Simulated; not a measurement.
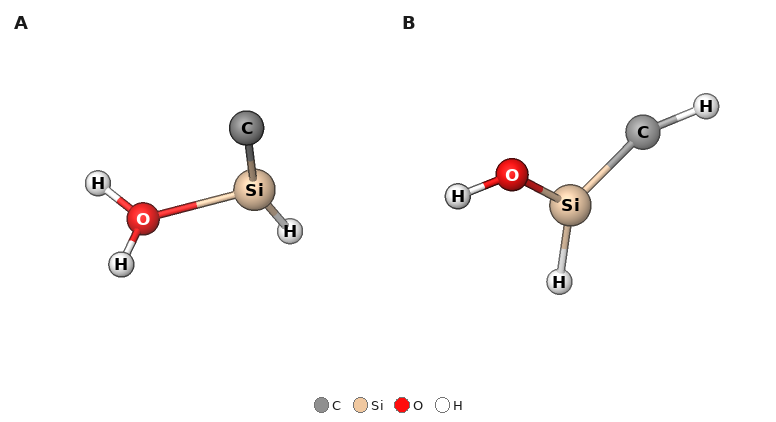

2 stationary structures of one formula. Charge +1, singlet. Geometries: PBE0-D4/def2-TZVP. Electronic energies: ωB97M-V/def2-TZVPP, without zero-point energy. No frequency run is at hand to confirm each as a minimum.

Rank them by energy, lowest first.

Answer. B is lowest (C1); A lies 2.703 eV above it (Cs).

Give E(B) − E(A) in eV at these levels too: PBE0-D4/def2-TZVP; RHF-CCSD(T) (frozen core)/def2-TZVPP; B3LYP-D4/def2-TZVPP; r2SCAN-D4/def2-TZVPP; PBE-D4/def2-TZVPP; ωB97M-V/def2-TZVPP; PBE0-D4/def2-TZVPP.

```json
{"level": "PBE0-D4/def2-TZVP", "E(B) − E(A) (eV)": "−2.691"}
{"level": "RHF-CCSD(T) (frozen core)/def2-TZVPP", "E(B) − E(A) (eV)": "−2.484"}
{"level": "B3LYP-D4/def2-TZVPP", "E(B) − E(A) (eV)": "−2.689"}
{"level": "r2SCAN-D4/def2-TZVPP", "E(B) − E(A) (eV)": "−2.691"}
{"level": "PBE-D4/def2-TZVPP", "E(B) − E(A) (eV)": "−2.448"}
{"level": "ωB97M-V/def2-TZVPP", "E(B) − E(A) (eV)": "−2.703"}
{"level": "PBE0-D4/def2-TZVPP", "E(B) − E(A) (eV)": "−2.670"}
```

Cost: 14 timed runs behind this (inputs of 6 atoms) took 1.1 to 17 s of wall time each (median 2.1 s), on 2 threads of Arm Neoverse V2. The hosts were shared with other jobs. The program was a development build.
